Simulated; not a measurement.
# Molecular dynamics of CH6F2OSi

The run: molecular dynamics of CH6F2OSi. Method and program: UKS BHLYP-D4/6-31G.

It belongs to a series of runs on one base structure; here: dynamics from the start.

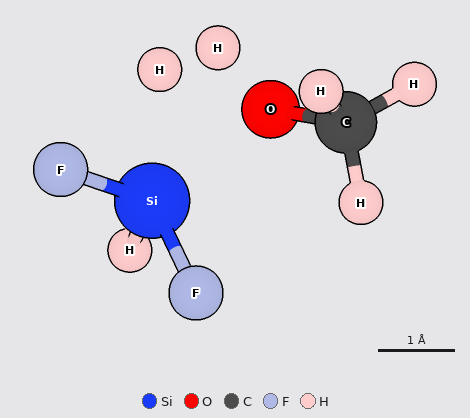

Figure 1. The input geometry (ball-and-stick view, seen at a tilt). Bond lengths as drawn: C–H 1.09 Å, C–O 1.41 Å, F–Si 1.59 to 1.60 Å and H–Si 1.43 Å.

The input
```yaml
crystal:
  periodic: [false, false, false]
  atoms:
    - { symbol: Si, position_ang: [0.2433, 0.3886, 1.4163] }
    - { symbol: O, position_ang: [0.3309, -0.2619, -0.537] }
    - { symbol: C, position_ang: [-0.5754, -0.0928, -1.6033] }
    - { symbol: F, position_ang: [-0.996, 1.3502, 1.0959] }
    - { symbol: F, position_ang: [-0.5164, -0.7547, 2.2225] }
    - { symbol: H, position_ang: [1.0891, 1.2868, 2.147] }
    - { symbol: H, position_ang: [1.2632, -0.9688, -0.0083] }
    - { symbol: H, position_ang: [1.5853, -0.8182, 0.9058] }
    - { symbol: H, position_ang: [-0.0201, -0.0712, -2.5436] }
    - { symbol: H, position_ang: [-1.3017, -0.91, -1.6214] }
    - { symbol: H, position_ang: [-1.1022, 0.852, -1.4738] }
magnetization:
  spin_polarized: true
basis:
  gaussian: { orbitals: "6-31G" }
hamiltonian:
  xc: bhlyp
  dispersion: d4
md:
  timestep: 0.5
  n_steps: 150
  ensemble: nve
  temperature: 300.0
  initial_velocities: maxwell_boltzmann
  seed: 413325
```

Run as:
```bash
dft run input.yaml --threads 1 --pin off --max-ram 2048MiB --backend cpu --events-out ev --progress --plain --runs-dir out
```

The program's output
```
Error: YAML parse error: error: line 20 column 7: hamiltonian.xc: unknown variant `bhlyp`, expected one of `lda`, `lda-pw`, `pw92`, `pbe`, `pbesol`, `rpbe`, `revpbe`, `blyp`, `pbe0`, `revpbe0`, `b3lyp`, `b3lyp5`, `hse06`, `wpbeh`, `hiss`, `lc_wpbe`, `cam_b3lyp`, `hf`, `r2scan`, `r2scanh`, `r2scan0`, `r2scan50`
  --> <input>:20:7
   |
18 |   gaussian: { orbitals: "6-31G" }
19 | hamiltonian:
20 |   xc: bhlyp
   |       ^ hamiltonian.xc: unknown variant `bhlyp`, expected one of `lda`, `lda-pw`, `pw92`, `pbe`, `pbesol`, `rpbe`, `revpbe`, `blyp`, `pbe0`, `revpbe0`, `b3lyp`, `b3lyp5`, `hse06`, `wpbeh`, `hiss`, `lc_wpbe`, `cam_b3lyp`, `hf`, `r2scan`, `r2scanh`, `r2scan0`, `r2scan50`
21 |   dispersion: d4
22 | md:
   |
```

Outcome

- outcome: refused by the program
- hardware: 1 CPU thread, shared host

The program refused the input: “YAML parse error: error: line 20 column 7: hamiltonian.xc: unknown variant `bhlyp`, expected one of `lda`, `lda-pw`, `pw92`, `pbe`, `pbesol`, `rpbe`, `revpbe`, `blyp`, `pbe0`, `revpbe0`, `b3lyp`, `b3lyp5`, `hse06`, `wpbeh`, `hiss`, `lc_wpbe`, `cam_b3lyp`, `hf`, `r2scan`, `r2scanh`, `r2scan0`, `r2scan50` --> …”

Cost: the BHLYP-D4/6-31G dynamics run behind this (11 atoms in its input) lasted 0.01 s of wall time on one thread (processor not recorded). The program was a development build.
